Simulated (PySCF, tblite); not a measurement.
# C2H3F3S2: changes of charge, electronic excitations, EPR parameters, part 2 of 4

tblite 0.8.0 and PySCF 2.14.0. Atoms count from 0. The steps go on from the part before.

## (9) Harmonic vibrations with GFN2-xTB

What the job is given:

```
{"job": {"kind": "ir", "xc": "GFN2-xTB", "basis": "xTB"}, "charge": 1, "multiplicity": 2}
C      1.525527     0.507179    -0.144295
S      0.984472    -0.346024    -1.630985
S     -0.954724    -0.908204    -1.438943
C     -1.539096    -0.404385     0.319293
F     -2.772447    -0.795430     0.440783
F     -0.766683    -0.985984     1.214893
F     -1.441637     0.903075     0.450748
H      1.498419    -0.147750     0.725322
H      0.941667     1.408746     0.034866
H      2.559804     0.787558    -0.343914
```

The program printed:

```text
mode    cm-1     km/mol
  1      15.2      2.52
  2      59.1      1.36
  3     128.3      5.27
  4     197.6      0.28
  5     219.1      3.52
  6     267.3      0.40
  7     275.8      2.29
  8     394.1     10.66
  9     470.9     15.29
 10     479.8      2.47
 11     521.8     14.25
 12     650.7    111.10
 13     715.8     34.34
 14     883.3      0.96
 15     927.7     10.64
 16     973.9    326.46
 17    1127.5    301.66
 18    1196.4    226.12
 19    1303.4     29.99
 20    1374.8     10.38
 21    1384.3     35.86
 22    3013.7     43.63
 23    3020.1     20.39
 24    3023.4     44.99
ZPE 135.322  H(298)-E 160.679  G(298)-E 43.903 kJ/mol  S 391.67 J/(mol K)
```

Which atoms move in the most intense modes:

```tsv
cm⁻¹	km/mol	atoms
651	111.1	C3 39 %, F6 19 %, F5 19 %, F4 17 %
716	34.3	C0 58 %, S1 31 %
974	326.5	C3 47 %, F5 19 %, F6 19 %, F4 14 %
1128	301.7	C3 71 %, F6 15 %, F5 15 %
1196	226.1	C3 70 %, F4 24 %
1384	35.9	H9 52 %, H7 24 %, H8 19 %
3014	43.6	H7 51 %, H8 45 %
3023	45.0	H9 92 %
```

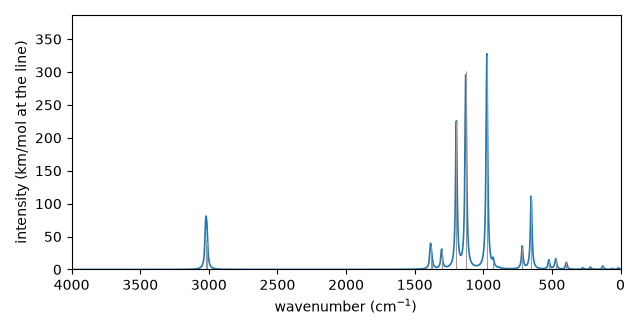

The infrared spectrum from these modes, unscaled. Lines are broadened to a width of 14 cm⁻¹ (Lorentzian).

## (10) Relaxing the molecule at PBE0-D3(BJ)/def2-SVP

This step treats C₂H₃F₃S₂+ (doublet), labelled `C[S+]SC(F)(F)F` (the label fixes atoms and charge, not where charge and spin sit).

The job, as its differences from that of step 9:

```diff
@@ -1,2 +1,2 @@
-{"job": {"kind": "ir", "xc": "GFN2-xTB", "basis": "xTB"}, "charge": 1, "multiplicity": 2}
+{"job": {"xc": "PBE0", "basis": "def2-SVP", "d3": "d3bj", "grid": 1, "kind": "geom"}, "charge": 1, "multiplicity": 2}
 C      1.525527     0.507179    -0.144295
```

The program printed:

```text
step   0  E = -1172.42417194  max force = 0.012652
step   1  E = -1172.42510087  max force = 0.006824
step   2  E = -1172.42551247  max force = 0.003307
step   3  E = -1172.42559342  max force = 0.001362
step   4  E = -1172.42559785  max force = 0.000433
optimisation converged
```

Wall time 50 s (1 thread of Arm Neoverse V1, shared host); peak memory 1 GiB.

Along the way:

```tsv
step	energy from step 0 (eV)	largest force component (eV/Å)
0	0.0000	0.6506
1	-0.0253	0.3509
2	-0.0365	0.1701
3	-0.0387	0.0700
4	-0.0388	0.0223
```

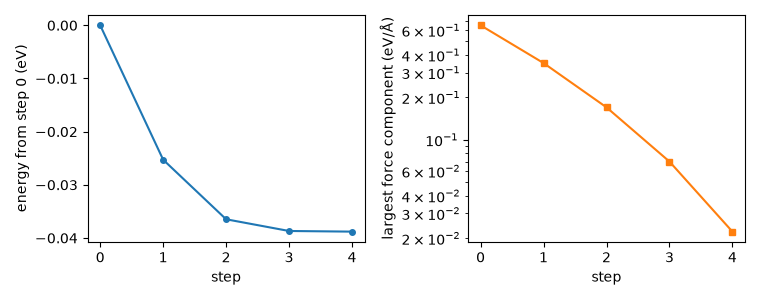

Energy and largest force along the relaxation.

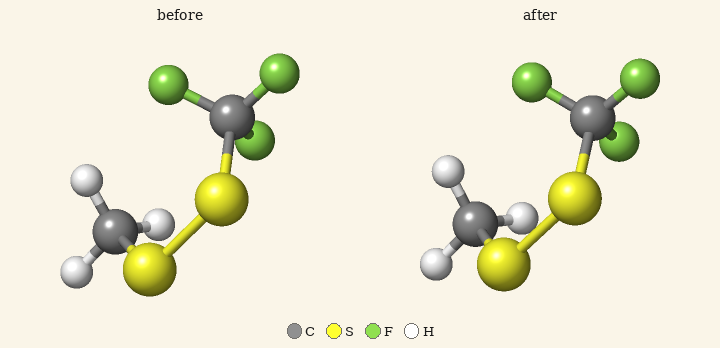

Before and after, at one scale.

Distances of close pairs at the start and the end, largest changes first:

```tsv
bond	before (Å)	after (Å)	change (Å)
S2–C3	1.920	1.903	-0.017
S1–S2	2.028	2.011	-0.017
C0–H9	1.090	1.101	+0.011
C0–H8	1.089	1.099	+0.010
C0–H7	1.089	1.099	+0.010
C3–F6	1.318	1.308	-0.010
C3–F5	1.318	1.308	-0.010
C3–F4	1.300	1.298	-0.002
```

The final coordinates are the input of the step that follows.

```tsv
at the end point	value
rotational constants (GHz, main isotopes)	3.025, 1.362, 1.131
⟨S²⟩	0.754
```

## (11) Harmonic vibrations (C2H3F3S2+ (doublet), C[S+]SC(F)(F)F): PBE0-D3(BJ)/def2-SVP

What the job is given:

```
{"job": {"xc": "PBE0", "basis": "def2-SVP", "d3": "d3bj", "grid": 2, "kind": "hessian"}, "charge": 1, "multiplicity": 2}
C      1.506160     0.543485    -0.039341
S      1.033064    -0.235014    -1.589517
S     -0.890990    -0.817015    -1.517343
C     -1.515628    -0.443835     0.241421
F     -2.741611    -0.869742     0.237834
F     -0.787686    -1.093326     1.112818
F     -1.456188     0.843872     0.461312
H      1.444779    -0.176807     0.788557
H      0.889081     1.433655     0.148079
H      2.553487     0.832768    -0.217638
```

The program printed:

```text
coarse grid: 10544 points
cycle   1  E = -1172.1279625441  dE =  1.459e+00  |g| = 6.810e-01  |ddm| = 2.423e+00
cycle   2  E = -1171.9306175776  dE =  1.973e-01  |g| = 1.051e+00  |ddm| = 1.222e+00
cycle   3  E = -1172.3059100583  dE = -3.753e-01  |g| = 6.402e-02  |ddm| = 7.219e-01
cycle   4  E = -1172.3067798104  dE = -8.698e-04  |g| = 4.686e-02  |ddm| = 1.221e-01
cycle   5  E = -1172.3080700939  dE = -1.290e-03  |g| = 1.278e-02  |ddm| = 6.899e-02
cycle   6  E = -1172.3081669220  dE = -9.683e-05  |g| = 2.948e-03  |ddm| = 1.813e-02
cycle   7  E = -1172.3081712038  dE = -4.282e-06  |g| = 1.307e-03  |ddm| = 3.496e-03
final grid: 96840 points
cycle   8  E = -1172.4255430182  dE = -1.960e-05  |g| = 5.544e-03  |ddm| = 1.791e-02
cycle   9  E = -1172.4255301231  dE =  1.290e-05  |g| = 7.421e-03  |ddm| = 1.273e-02
cycle  10  E = -1172.4255588490  dE = -2.873e-05  |g| = 3.673e-04  |ddm| = 7.517e-03
cycle  11  E = -1172.4255589196  dE = -7.061e-08  |g| = 1.243e-04  |ddm| = 4.845e-04
cycle  12  E = -1172.4255589292  dE = -9.582e-09  |g| = 6.774e-05  |ddm| = 1.844e-04
cycle  13  E = -1172.4255589329  dE = -3.674e-09  |g| = 1.857e-05  |ddm| = 1.189e-04
cycle  14  E = -1172.4255589334  dE = -4.616e-10  |g| = 1.846e-05  |ddm| = 5.855e-05
cycle  15  E = -1172.4255589336  dE = -2.274e-10  |g| = 3.965e-06  |ddm| = 3.016e-05
cycle  16  E = -1172.4255589336  dE = -3.001e-11  |g| = 2.348e-06  |ddm| = 1.110e-05
converged SCF energy = -1172.4255589336

mode    cm-1
  1      41.0
  2      74.8
  3     150.2
  4     192.6
  5     251.1
  6     306.6
  7     313.5
  8     432.4
  9     558.5
 10     560.1
 11     585.0
 12     691.2
 13     778.3
 14     917.3
 15     971.8
 16    1080.4
 17    1316.0
 18    1321.5
 19    1367.4
 20    1408.1
 21    1416.7
 22    3063.3
 23    3194.1
 24    3208.5
ZPE 144.752  H(298)-E 168.667  G(298)-E 55.554 kJ/mol  S 379.38 J/(mol K)
```

Wall time 7.2 min (1 thread of Arm Neoverse V1, shared host); peak memory 2.2 GiB.

Zero-point energy 144.75 kJ/mol (xTB gave 135.32).

## (12) Single point (C₂H₃F₃S₂): wB97X-D3(BJ)/ma-def2-TZVP

Geometry: PBE0-D3(BJ)/def2-SVP, that of another charge or spin state.

The job, as its differences from that of step 11:

```diff
@@ -1,2 +1,2 @@
-{"job": {"xc": "PBE0", "basis": "def2-SVP", "d3": "d3bj", "grid": 2, "kind": "hessian"}, "charge": 1, "multiplicity": 2}
+{"job": {"kind": "sp", "xc": "wB97X", "basis": "ma-def2-TZVP", "d3": "d3bj", "grid": 2}, "charge": 0, "multiplicity": 1}
 C      1.506160     0.543485    -0.039341
```

The program printed:

```text
coarse grid: 10544 points
cycle   1  E = -1173.9633922958  dE =  1.315e+00  |g| = 1.039e+00  |ddm| = 2.441e+00
cycle   2  E = -1173.9528345982  dE =  1.056e-02  |g| = 1.200e+00  |ddm| = 1.112e+00
cycle   3  E = -1174.1714246373  dE = -2.186e-01  |g| = 5.527e-02  |ddm| = 5.565e-01
cycle   4  E = -1174.1721735196  dE = -7.489e-04  |g| = 2.597e-02  |ddm| = 7.004e-02
cycle   5  E = -1174.1723324973  dE = -1.590e-04  |g| = 6.858e-03  |ddm| = 2.817e-02
cycle   6  E = -1174.1723491718  dE = -1.667e-05  |g| = 1.968e-03  |ddm| = 1.150e-02
cycle   7  E = -1174.1723511892  dE = -2.017e-06  |g| = 7.786e-04  |ddm| = 4.404e-03
final grid: 96840 points
cycle   8  E = -1174.1822719610  dE = -6.537e-05  |g| = 8.789e-03  |ddm| = 3.402e-02
cycle   9  E = -1174.1822729378  dE = -9.768e-07  |g| = 8.329e-03  |ddm| = 7.315e-03
cycle  10  E = -1174.1822820348  dE = -9.097e-06  |g| = 4.609e-04  |ddm| = 3.596e-03
cycle  11  E = -1174.1822820668  dE = -3.207e-08  |g| = 2.123e-04  |ddm| = 4.568e-04
cycle  12  E = -1174.1822820773  dE = -1.041e-08  |g| = 4.003e-05  |ddm| = 1.969e-04
cycle  13  E = -1174.1822820780  dE = -7.535e-10  |g| = 1.431e-05  |ddm| = 7.525e-05
converged SCF energy = -1174.1822820780
```

It took 19 s on 1 thread of Arm Neoverse V1, shared host; peak memory 1.1 GiB.

## (13) Single point (C2H3F3S2+ (doublet), C[S+]SC(F)(F)F): wB97X-D3(BJ)/ma-def2-TZVP

Geometry: PBE0-D3(BJ)/def2-SVP.

The job, as its differences from that of step 12:

```diff
@@ -1,2 +1,2 @@
-{"job": {"kind": "sp", "xc": "wB97X", "basis": "ma-def2-TZVP", "d3": "d3bj", "grid": 2}, "charge": 0, "multiplicity": 1}
+{"job": {"kind": "sp", "xc": "wB97X", "basis": "ma-def2-TZVP", "d3": "d3bj", "grid": 2}, "charge": 1, "multiplicity": 2}
 C      1.506160     0.543485    -0.039341
```

The program printed:

```text
final grid: 96840 points
cycle   1  E = -1173.8659490092  dE = -2.813e-02  |g| = 1.477e-01  |ddm| = 4.913e-01
cycle   2  E = -1173.8709913062  dE = -5.042e-03  |g| = 1.111e-01  |ddm| = 2.455e-01
cycle   3  E = -1173.8755902110  dE = -4.599e-03  |g| = 1.471e-02  |ddm| = 8.549e-02
cycle   4  E = -1173.8756748606  dE = -8.465e-05  |g| = 4.922e-03  |ddm| = 1.165e-02
cycle   5  E = -1173.8756956836  dE = -2.082e-05  |g| = 2.313e-03  |ddm| = 8.022e-03
cycle   6  E = -1173.8757001880  dE = -4.504e-06  |g| = 7.392e-04  |ddm| = 3.415e-03
cycle   7  E = -1173.8757010117  dE = -8.237e-07  |g| = 3.327e-04  |ddm| = 1.319e-03
cycle   8  E = -1173.8757012525  dE = -2.408e-07  |g| = 1.819e-04  |ddm| = 6.888e-04
cycle   9  E = -1173.8757013851  dE = -1.327e-07  |g| = 1.138e-04  |ddm| = 5.940e-04
cycle  10  E = -1173.8757014345  dE = -4.935e-08  |g| = 6.162e-05  |ddm| = 3.758e-04
cycle  11  E = -1173.8757014528  dE = -1.827e-08  |g| = 3.070e-05  |ddm| = 2.855e-04
cycle  12  E = -1173.8757014560  dE = -3.243e-09  |g| = 1.291e-05  |ddm| = 1.261e-04
converged SCF energy = -1173.8757014560
```

It took 38 s on 1 thread of Arm Neoverse V1, shared host; peak memory 1.5 GiB.

## (14) Changes of charge: wB97X-D3(BJ)/ma-def2-TZVP

This step combines the energies above: geometries from PBE0-D3(BJ)/def2-SVP, zero-point and thermal terms from PBE0-D3(BJ)/def2-SVP.

What the job is given:

```
{"job": {"kind": "rx", "dirs": [1], "geom": {"xc": "PBE0", "basis": "def2-SVP", "d3": "d3bj", "grid": 1}, "hess": 1, "level": {"xc": "wB97X", "basis": "ma-def2-TZVP", "d3": "d3bj"}}, "charge": 0, "multiplicity": 1}
C      1.849421     0.262751    -0.113994
S      0.622669     0.351796    -1.443080
S     -0.690029    -1.139644    -0.916114
C     -1.800467    -0.227221     0.209098
F     -2.716775    -1.090575     0.632148
F     -1.157019     0.257923     1.270003
F     -2.410550     0.787302    -0.379837
H      2.363588    -0.707562    -0.114999
H      1.381026     0.453588     0.859701
H      2.575673     1.061115    -0.330103
```

Output (the driver's rows laid out field by field):

```text
ionisation and electron attachment, wB97X-D3(BJ)/ma-def2-TZVP // PBE0-D3(BJ)/def2-SVP

row 1
  change                  oxidation
  charge                  1
  multiplicity            2
  vertical_ev             9.7607
  vertical_s2             0.756
  formula                 C2H3F3S2
  smiles                  C[S+]SC(F)(F)F
  kept                    yes
  pieces                  1
  point_group             C1
  adiabatic_electronic_ev 9.1435
  adiabatic_ev            9.1391
  free_energy_ev          9.1205
  s2                      0.758
  bonds_moved             2 3 1.825 1.903; 1 2 2.056 2.011; 3 4 1.328 1.298; 3 5 1.332 1.308
  spin_on                 1 S 0.579; 2 S 0.403
  charge_moved            1 S 0.406; 2 S 0.242
  vertical_back_ev        8.3425
  relaxation_parent_ev    0.801
  relaxation_ion_ev       0.6172
  reorganisation_ev       1.4182
```

Run time: 16 min. Hardware: 1 thread of Arm Neoverse V1, shared host; peak memory 1.5 GiB.

Energy taken up on oxidation, or given off on reduction (eV; adiabatic with zero-point energy):

```tsv
change	product	vertical	adiabatic	free energy	reorganisation	⟨S²⟩
oxidation (multiplicity 2)	C[S+]SC(F)(F)F	9.76	9.14	9.12	1.42	0.76
```

On oxidation to multiplicity 2 charge changes most on S1 (+0.41 e), S2 (+0.24 e); the spin sits on S1 (0.58), S2 (0.40); the bond S2–C3 goes from 1.825 to 1.903 Å.

## (15) Electronic excitations: TDDFT PBE0/def2-SVPD

The job, as its differences from that of step 14:

```diff
@@ -1,2 +1,2 @@
-{"job": {"kind": "rx", "dirs": [1], "geom": {"xc": "PBE0", "basis": "def2-SVP", "d3": "d3bj", "grid": 1}, "hess": 1, "level": {"xc": "wB97X", "basis": "ma-def2-TZVP", "d3": "d3bj"}}, "charge": 0, "multiplicity": 1}
+{"job": {"kind": "uv", "xc": "PBE0", "basis": "def2-SVPD", "nstates": 6, "ntriplets": 0}, "charge": 0, "multiplicity": 1}
 C      1.849421     0.262751    -0.113994
```

With the program's defaults for keys left out, this is: TDDFT PBE0/def2-SVPD, vertical, gas phase, core orbitals frozen in the response.

The program printed:

```text
coarse grid: 10544 points
cycle   1  E = -1172.5351259962  dE =  1.000e+00  |g| = 8.310e-01  |ddm| = 3.951e+00
cycle   2  E = -1172.3731487218  dE =  1.620e-01  |g| = 1.301e+00  |ddm| = 1.736e+00
cycle   3  E = -1172.6637667040  dE = -2.906e-01  |g| = 5.155e-02  |ddm| = 1.094e+00
cycle   4  E = -1172.6641520001  dE = -3.853e-04  |g| = 3.542e-02  |ddm| = 1.519e-01
cycle   5  E = -1172.6645258875  dE = -3.739e-04  |g| = 8.365e-03  |ddm| = 6.668e-02
cycle   6  E = -1172.6645451887  dE = -1.930e-05  |g| = 1.679e-03  |ddm| = 1.463e-02
cycle   7  E = -1172.6645457593  dE = -5.706e-07  |g| = 6.230e-04  |ddm| = 2.763e-03
final grid: 96840 points
cycle   8  E = -1172.7834431384  dE = -2.500e-05  |g| = 7.905e-03  |ddm| = 4.985e-02
cycle   9  E = -1172.7834321551  dE =  1.098e-05  |g| = 1.047e-02  |ddm| = 2.044e-02
cycle  10  E = -1172.7834576748  dE = -2.552e-05  |g| = 6.125e-04  |ddm| = 1.164e-02
cycle  11  E = -1172.7834577702  dE = -9.540e-08  |g| = 1.425e-04  |ddm| = 1.301e-03
cycle  12  E = -1172.7834577739  dE = -3.783e-09  |g| = 6.995e-05  |ddm| = 2.493e-04
cycle  13  E = -1172.7834577750  dE = -1.075e-09  |g| = 1.146e-05  |ddm| = 8.664e-05
cycle  14  E = -1172.7834577751  dE = -3.456e-11  |g| = 2.782e-06  |ddm| = 2.231e-05
converged SCF energy = -1172.7834577751

Static polarisability (au): isotropic 69.830, principal 60.107 62.944 86.438

Singlet excitations
state   eV       nm        f      main configurations
  1   4.6713    265.4   0.00557   H->L 0.98
  2   5.0811    244.0   0.00410   H-1->L 0.97
  3   6.3962    193.8   0.00593   H->L+1 0.72, H->L+2 0.18
  4   6.5407    189.6   0.00231   H->L+2 0.68, H->L+1 0.15
  5   6.6741    185.8   0.00524   H-1->L+1 0.82, H->L+1 0.09
  6   7.0268    176.4   0.01368   H->L+3 0.85, H->L+2 0.09
```

It took 20 s on 1 thread of Arm Neoverse V1, shared host; peak memory 1.1 GiB.

Frontier orbitals and where they lie:

```tsv
orbital	eV	atoms
HOMO−3	-10.91	S2 36 %, S1 16 %, F6 14 %
HOMO−2	-10.02	S1 40 %, S2 34 %, C0 12 %
HOMO−1	-7.99	S2 65 %, S1 15 %, C0 7 %
HOMO	-7.53	S1 66 %, S2 12 %, C0 10 %
LUMO	-1.27	S2 43 %, S1 41 %, C0 4 %
LUMO+1	0.14	S2 46 %, S1 20 %, C3 17 %
LUMO+2	0.41	S1 44 %, C0 18 %, S2 12 %
```

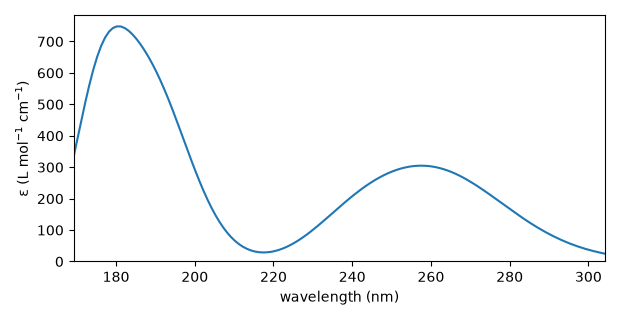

Absorption spectrum: each of the 6 states is a Gaussian band of 0.4 eV half-width at 1/e. Beyond the last state computed it falls off for lack of states.

Further results of this job:

```tsv
property	computed
dipole moment (D)	2.24
polarisability (Å³)	10.35
HOMO–LUMO gap (eV)	6.26
−ε(HOMO) (eV)	7.53
```

[end of part 2 of 4]
